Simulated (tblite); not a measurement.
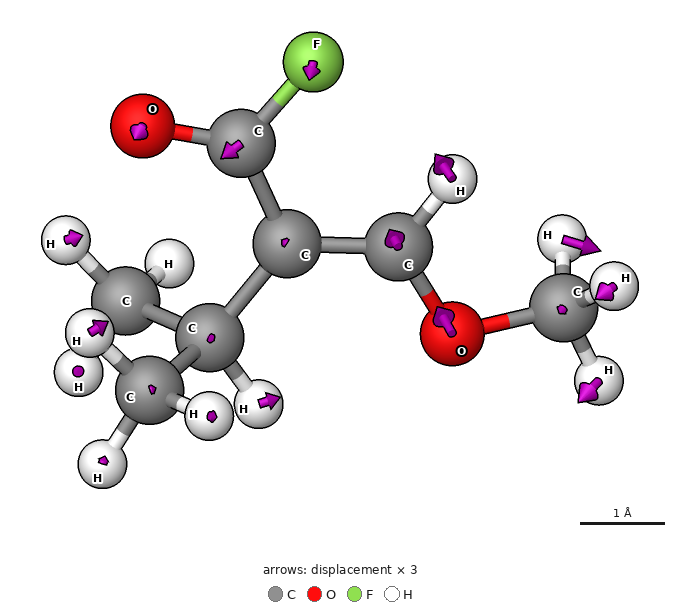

This is a relaxation of C7H11FO2. The starting structure is drawn; purple arrows show the displacements, 3 times their true length. The two geometries are superimposed by the best rigid fit.

Style: ball-and-stick. Shown at a tilt.

Level of theory: GFN2-xTB geometry optimisation, gas phase in tblite 0.8.0. 

Describe the change and its energy.

Answer. The largest move after the best rigid fit is that of an O atom, 0.18 Å. By element the largest moves are O 0.18 Å, H 0.17 Å, C 0.12 Å, F 0.09 Å. Among the contacts that change: C–F 1.349 → 1.388 Å, C–O 1.223 → 1.186 Å, C–C 1.477 → 1.445 Å, C–O 1.354 → 1.335 Å. Bond angles that change, for instance: C–C–F 117.5° → 111.9°, C–C–O 125.7° → 130.9°, C–O–C 113.4° → 116.5°. Over 51 geometry steps the energy falls by 4.50 kcal/mol.

Time and hardware: the GFN2-xTB geometry optimisation behind this (21 atoms in its input) took 0.39 s of wall time on one thread of Arm Neoverse V1, with a peak memory of 0.18 GiB. The host was shared, so the time is rough.
